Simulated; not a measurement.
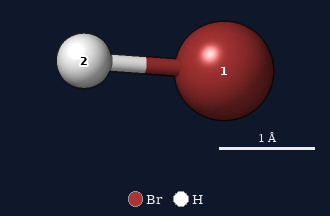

*The structure as given in the input (ball-and-stick view, seen at a tilt; atoms are numbered from 1 in the order of the input).*

Bond lengths as drawn: Br–H 1.56 Å.

## HBr (charge +2): geometry relaxation

System: HBr, charge +2, multiplicity 3.
Method: UHF-CCSD(T), frozen core/cc-pV(T+d)Z.

Figures and captions count atoms from 1; the log counts them from 0 in places.

## Input file
```yaml
crystal:
  periodic: [false, false, false]
  atoms:
    - { symbol: Br, position_ang: [0.0, 0.0, -0.02046586] }
    - { symbol: H, position_ang: [0.0, 0.0, 1.53942586] }
magnetization:
  spin_polarized: true
  initial_magnetization: 2
total_charge: 2
basis:
  gaussian: { orbitals: "cc-pV(T+d)Z.json" }
correlation:
  method: ccsd_t
scf:
  omitted_lower_state_checks: [cluster_reference]
relax:
  f_tol: 0.002
  max_steps: 40
```

Machine: 2 threads of Arm Neoverse V2, 24 GiB of memory available, shared host.

Run as:
```bash
dft run input.yaml --threads 2 --pin off --max-ram 5120MiB --backend cpu --events-out ev --progress --plain --runs-dir out
```

## The program's output
```
The last accepted step is kept in [file] (removed where the run ends without a failure and the disk answers)
Engine: dft, aarch64-unknown-linux-gnu
Functional definition: HF
  exchange = exact_x
  correlation = 0
these checks for a lower state are left out or cut short: cluster_reference
388 factors; integrals over basis functions are off by at most 3.8e-4 eV
mean field evaluation 1: about -69985.3212 eV, gradient 1.2e1 eV
mean field evaluation 2: about -69985.3224 eV, gradient 1.2e1 eV
mean field evaluation 4: about -69985.8412 eV, gradient 1.1e0 eV
mean field evaluation 8: about -69985.8549 eV, gradient 5.2e-3 eV
mean field -69985.85487421 eV, -2571.9327285111 hartree, gradient 5.3e-6 eV, S^2 2.017120; 0 other end points of the search recorded, 0 dependent functions left out
9 core orbitals not correlated: weight in the atoms' cores, before any rotation towards them, 1.000 or more for the frozen orbitals, at most 0.000 for the correlated occupied ones
reference -69985.85487421 eV, -2571.9327285111 hartree; 9, 7 occupied and 39, 41 virtual orbitals, 388 factors
second order -4.48254878 eV of doubles, -0.00000000 eV of singles
cycle   1  -4.79836072 eV  change   -3.2e-1 eV  update   4.5e-2
cycle   2  -4.96967226 eV  change   -1.7e-1 eV  update   1.6e-2
cycle   3  -4.97670161 eV  change   -7.0e-3 eV  update   5.2e-3
cycle   4  -4.97762561 eV  change   -9.2e-4 eV  update   2.0e-3
cycle   5  -4.97806917 eV  change   -4.4e-4 eV  update   8.7e-4
cycle   6  -4.97802558 eV  change    4.4e-5 eV  update   3.5e-4
cycle   7  -4.97815923 eV  change   -1.3e-4 eV  update   1.0e-4
cycle   8  -4.97815918 eV  change    4.5e-8 eV  update   2.1e-5
cycle   9  -4.97815212 eV  change    7.1e-6 eV  update   5.0e-6
cycle  10  -4.97815324 eV  change   -1.1e-6 eV  update   1.6e-6
perturbative correction -0.14271510 eV, -0.0052446831 hartree
the calculation of the forces begins
relax step   1: F+E_penalty+E_count = -69990.97574255 eV  Δ(F+E_penalty+E_count) = +0.000e0 eV  max|allowed force component| = 2.053e-1 eV/Å  Δτ_max = 0.0000 Å  (35 SCF iters, accepted)
these checks for a lower state are left out or cut short: starts, cluster_reference, orbital_swaps, neighbouring_geometries, increment
388 factors; integrals over basis functions are off by at most 3.8e-4 eV
mean field evaluation 16: about -69985.8581 eV, gradient 2.4e-2 eV
mean field -69985.85813193 eV, -2571.9328482298 hartree, gradient 1.5e-6 eV, S^2 2.016839; 0 other end points of the search recorded, 0 dependent functions left out
9 core orbitals not correlated: weight in the atoms' cores, before any rotation towards them, 1.000 or more for the frozen orbitals, at most 0.000 for the correlated occupied ones
reference -69985.85813193 eV, -2571.9328482298 hartree; 9, 7 occupied and 39, 41 virtual orbitals, 388 factors
second order -4.48197961 eV of doubles, -0.00000000 eV of singles
cycle   1  -4.79782117 eV  change   -3.2e-1 eV  update   4.5e-2
cycle   2  -4.96867152 eV  change   -1.7e-1 eV  update   1.6e-2
cycle   3  -4.97553890 eV  change   -6.9e-3 eV  update   5.1e-3
cycle   4  -4.97644476 eV  change   -9.1e-4 eV  update   1.9e-3
cycle   5  -4.97684161 eV  change   -4.0e-4 eV  update   8.3e-4
cycle   6  -4.97679982 eV  change    4.2e-5 eV  update   3.3e-4
cycle   7  -4.97692891 eV  change   -1.3e-4 eV  update   9.8e-5
cycle   8  -4.97692833 eV  change    5.8e-7 eV  update   2.1e-5
cycle   9  -4.97692145 eV  change    6.9e-6 eV  update   5.1e-6
cycle  10  -4.97692252 eV  change   -1.1e-6 eV  update   1.7e-6
perturbative correction -0.14226942 eV, -0.0052283048 hartree
the calculation of the forces begins
relax step   2: F+E_penalty+E_count = -69990.97732387 eV  Δ(F+E_penalty+E_count) = -1.581e-3 eV  max|allowed force component| = 6.656e-2 eV/Å  Δτ_max = 0.0058 Å  (31 SCF iters, accepted)
these checks for a lower state are left out or cut short: starts, cluster_reference, orbital_swaps, neighbouring_geometries, increment
388 factors; integrals over basis functions are off by at most 3.8e-4 eV
mean field -69985.85908992 eV, -2571.9328834355 hartree, gradient 1.5e-6 eV, S^2 2.016715; 0 other end points of the search recorded, 0 dependent functions left out
9 core orbitals not correlated: weight in the atoms' cores, before any rotation towards them, 1.000 or more for the frozen orbitals, at most 0.000 for the correlated occupied ones
reference -69985.85908992 eV, -2571.9328834355 hartree; 9, 7 occupied and 39, 41 virtual orbitals, 388 factors
second order -4.48172248 eV of doubles, -0.00000000 eV of singles
cycle   1  -4.79757019 eV  change   -3.2e-1 eV  update   4.5e-2
cycle   2  -4.96820204 eV  change   -1.7e-1 eV  update   1.6e-2
cycle   3  -4.97499646 eV  change   -6.8e-3 eV  update   5.1e-3
cycle   4  -4.97589412 eV  change   -9.0e-4 eV  update   1.9e-3
cycle   5  -4.97627034 eV  change   -3.8e-4 eV  update   8.1e-4
cycle   6  -4.97622936 eV  change    4.1e-5 eV  update   3.2e-4
cycle   7  -4.97635573 eV  change   -1.3e-4 eV  update   9.6e-5
cycle   8  -4.97635527 eV  change    4.5e-7 eV  update   2.1e-5
cycle   9  -4.97634861 eV  change    6.7e-6 eV  update   5.2e-6
cycle  10  -4.97634997 eV  change   -1.4e-6 eV  update   1.7e-6
perturbative correction -0.14206083 eV, -0.0052206391 hartree
the calculation of the forces begins
mean field evaluation 32: about -69985.8574 eV, gradient 2.4e-2 eV
relax step   3: F+E_penalty+E_count = -69990.97750072 eV  Δ(F+E_penalty+E_count) = -1.768e-4 eV  max|allowed force component| = 1.665e-3 eV/Å  Δτ_max = 0.0027 Å  (32 SCF iters, accepted)
these checks for a lower state are left out or cut short: cluster_reference
388 factors; integrals over basis functions are off by at most 3.8e-4 eV
mean field -69985.85908992 eV, -2571.9328834355 hartree, gradient 1.5e-6 eV, S^2 2.016715; 1 other end points of the search recorded, 0 dependent functions left out
9 core orbitals not correlated: weight in the atoms' cores, before any rotation towards them, 1.000 or more for the frozen orbitals, at most 0.000 for the correlated occupied ones
reference -69985.85908992 eV, -2571.9328834355 hartree; 9, 7 occupied and 39, 41 virtual orbitals, 388 factors
second order -4.48172248 eV of doubles, -0.00000000 eV of singles
cycle   1  -4.79757019 eV  change   -3.2e-1 eV  update   4.5e-2
cycle   2  -4.96820204 eV  change   -1.7e-1 eV  update   1.6e-2
cycle   3  -4.97499646 eV  change   -6.8e-3 eV  update   5.1e-3
cycle   4  -4.97589412 eV  change   -9.0e-4 eV  update   1.9e-3
cycle   5  -4.97627034 eV  change   -3.8e-4 eV  update   8.1e-4
cycle   6  -4.97622936 eV  change    4.1e-5 eV  update   3.2e-4
cycle   7  -4.97635573 eV  change   -1.3e-4 eV  update   9.6e-5
cycle   8  -4.97635527 eV  change    4.5e-7 eV  update   2.1e-5
cycle   9  -4.97634861 eV  change    6.7e-6 eV  update   5.2e-6
cycle  10  -4.97634997 eV  change   -1.4e-6 eV  update   1.7e-6
```

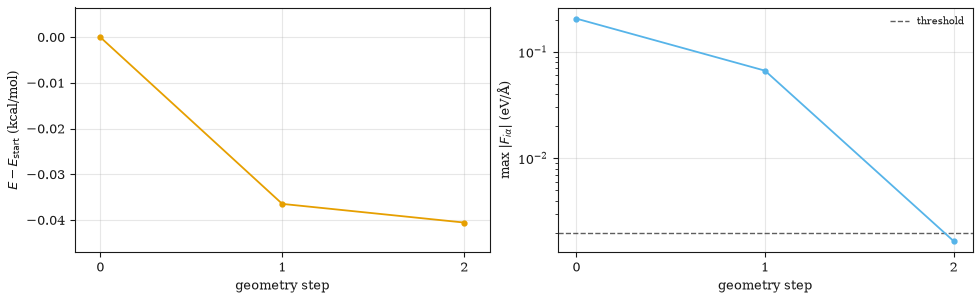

*Progress of the relaxation, step by step (the first geometry is step 0 here and step 1 in the log).*

Over 2 geometry steps the energy falls by 0.04 kcal/mol. The largest force component goes from 0.21 to 0.0017 eV/Å. The largest moves after the best rigid fit, 0.008 Å, are those of Br1 and H2. By element the largest moves are Br 0.008 Å, H 0.008 Å. Among the contacts that change: Br1–H2 1.560 → 1.543 Å. (Atoms are counted from 1 in the order of the input.)

```
perturbative correction -0.14206083 eV, -0.0052206392 hartree
the calculation of the forces begins
Total energy: -69990.97750072 eV, -2572.1209815631 hartree
Atom 0 at    -0.000000     0.000000    -0.011980 Å, force    -0.000000    -0.000000    -0.001665 eV/Å
Atom 1 at     0.000000    -0.000000     1.530940 Å, force     0.000000     0.000000     0.001665 eV/Å
Dipole moment:    -0.000000    -0.000000     0.481089 e Å
Checks for a lower state left out: cluster_reference
```

## Trajectory as extended XYZ (Å, eV, eV/Å), 3 frames, from step=1 to step=3
```
2
Properties=species:S:1:pos:R:3:forces:R:3 step=1 energy=-69990.97574
Br    0.0000    0.0000   -0.0205    0.0000   0.0000   0.2053
H     0.0000    0.0000    1.5394    0.0000   0.0000  -0.2053
2
Properties=species:S:1:pos:R:3:forces:R:3 step=2 energy=-69990.97732
Br    0.0000    0.0000   -0.0147    0.0000   0.0000   0.0666
H     0.0000    0.0000    1.5336    0.0000   0.0000  -0.0666
2
Properties=species:S:1:pos:R:3:forces:R:3 step=3 energy=-69990.97750
Br    0.0000    0.0000   -0.0120    0.0000   0.0000  -0.0017
H     0.0000    0.0000    1.5309    0.0000   0.0000   0.0017
```

## Summary

```tsv
quantity	value
outcome	converged
total energy	−69990.9775 eV
mean-field energy	−69985.8591 eV
CCSD correlation	−4.9763 eV
(T) correction	−0.1421 eV
T1 diagnostic	0.007
⟨S²⟩	2.017
SCF solution under orbital rotations	stable
largest force (length of the vector) at the end	0.002 eV/Å
wall time	13 s (CPU time 26 s)
peak memory	0.22 GiB
```
